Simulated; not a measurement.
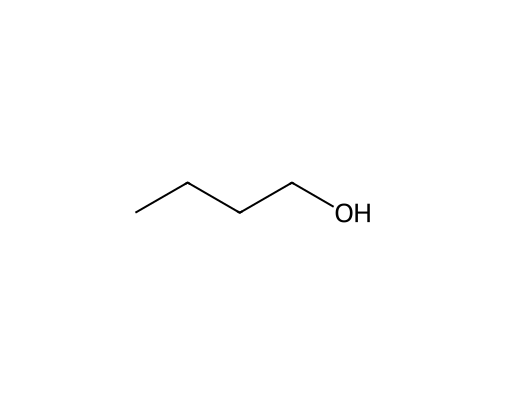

Skeletal drawing of a molecule.

Transcribe the drawing into SMILES.

CCCCO

Give the formula, hydrogens included.

C4H10O.

The parts below concern this one geometry. Atoms keep their numbers from picture to picture. The geometry was computed by an optimisation with PBE0-D4/def2-TZVP.

Shape

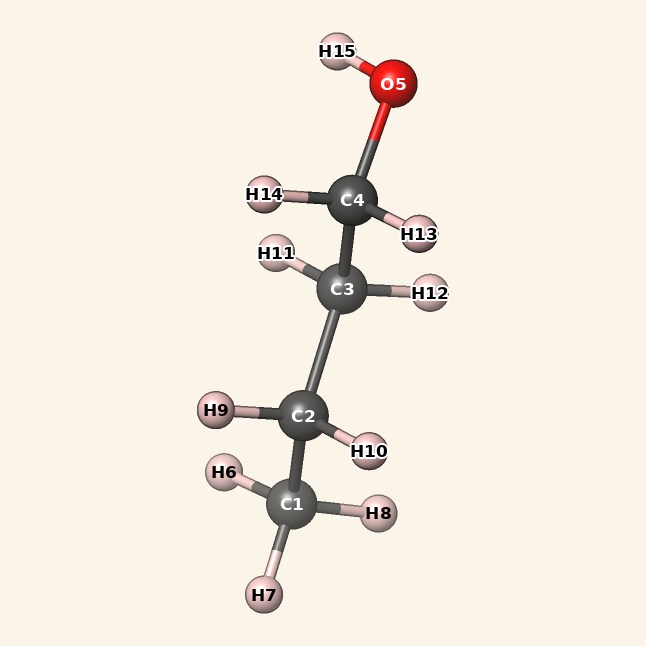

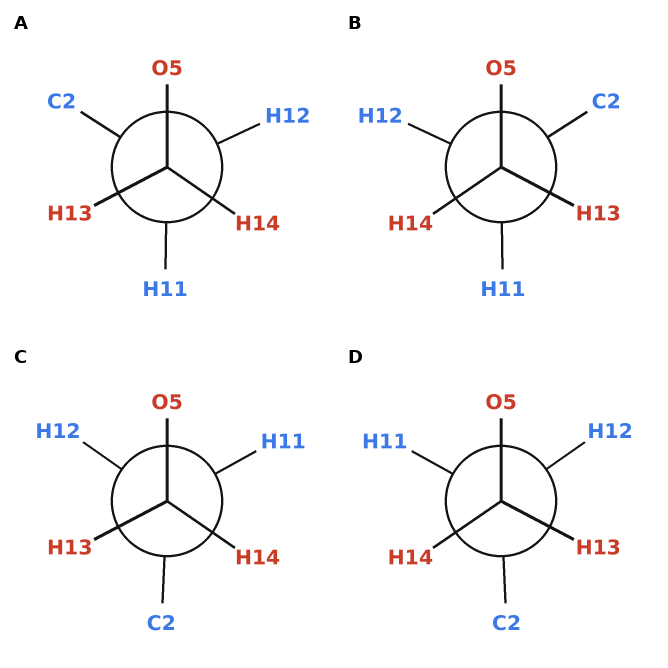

Distant atoms are faded towards the background colour. Bonds that would overlap in a projection are set slightly apart.

Which Newman projection shows the view along C4–C3, with C4 in front?

D. The torsion angle O5–C4–C3–C2 is 177°, antiperiplanar (anti).

Dipole moment

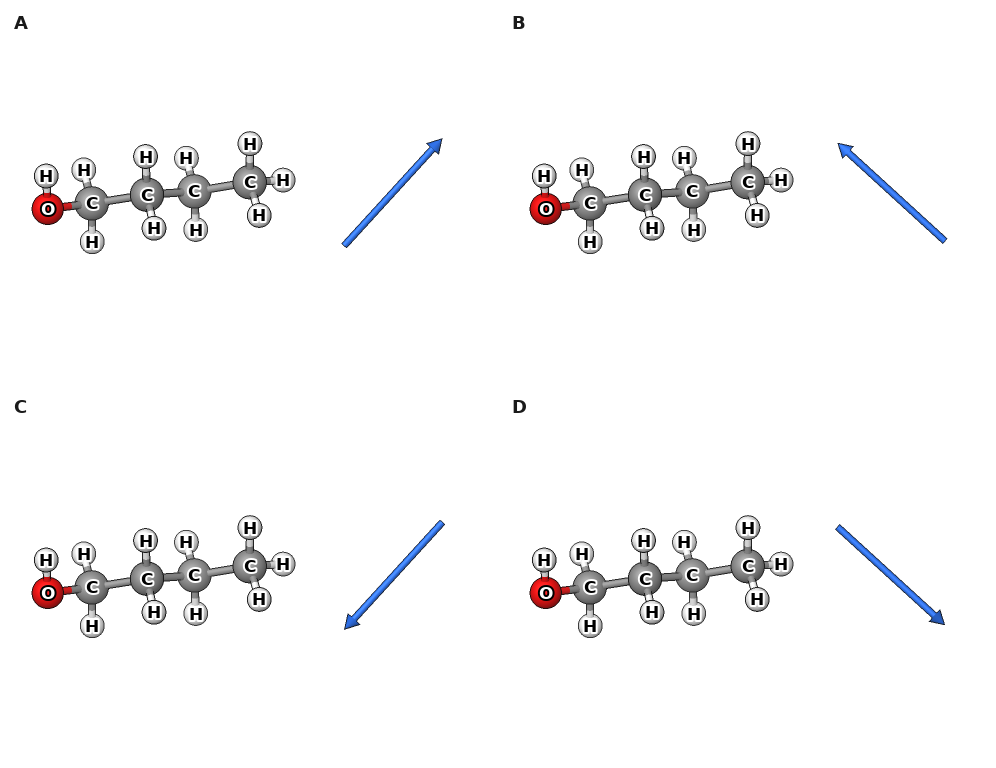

The same molecule four times, each with an arrow. Method: RKS PBE0-D4/def2-TZVP.

Which arrow points along the dipole moment, from the negative to the positive end?

A. The dipole moment is 1.71 D.

Vibrations

Harmonic vibrations computed with RKS PBE0-D4/def2-TZVP at a stationary point of the same level.

How many vibrational modes are there, and where do they lie?

39 modes: 106, 121, 179, 249, 288, 392, 450, 742, 802, 918, 945, 1022, 1082, 1102, 1117, 1154, 1231, 1279, 1311, 1325, 1370, 1398, 1407, 1423, 1478, 1485, 1491, 1498, 1510, 2992, 3015, 3033, 3044, 3057, 3074, 3094, 3115, 3122, 3859 cm⁻¹.

Charges

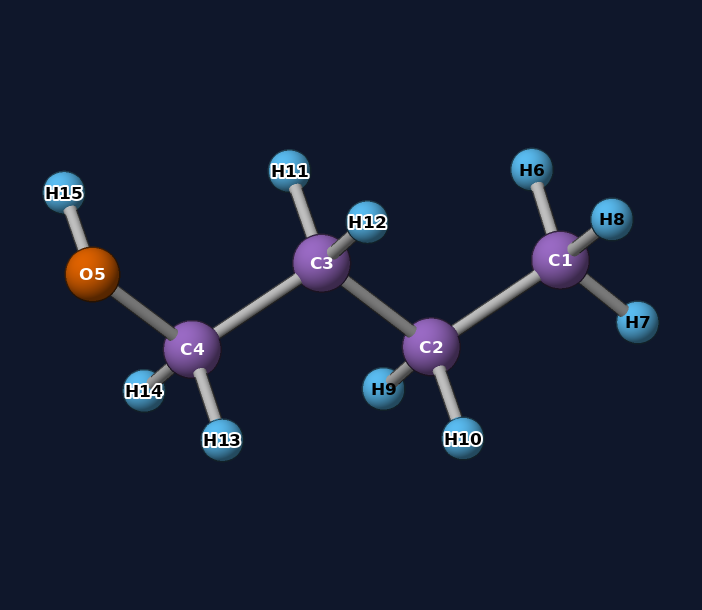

The questions are on Mulliken charges. Properties computed with RKS r2SCAN-D4/def2-TZVPP.

Give the Mulliken charges atom by atom.

```tsv
atom	value (e)
C1	−0.15
C2	−0.01
C3	−0.03
C4	0.14
O5	−0.37
H6	0.04
H7	0.04
H8	0.04
H9	0.01
H10	0.02
H11	0.00
H12	0.03
H13	0.02
H14	0.02
H15	0.19
```

Mulliken values depend strongly on the basis set and can even reverse the polarity of a bond.

Wall-clock times with 15 atoms in the input: r2SCAN-D4/def2-TZVPP single point, 6 s; PBE0-D4/def2-TZVP relaxation, 23 s; PBE0-D4/def2-TZVP vibrational analysis, 3.7 min. They ran on 4 threads of Arm Neoverse V1. Launch command: `dft run in.yaml --threads 4 --pin off --events-out ev --progress --plain --max-ram 10444MiB`. The times give a sense of scale, and aren't a controlled comparison. The hosts were shared with other jobs. The program was a development build.
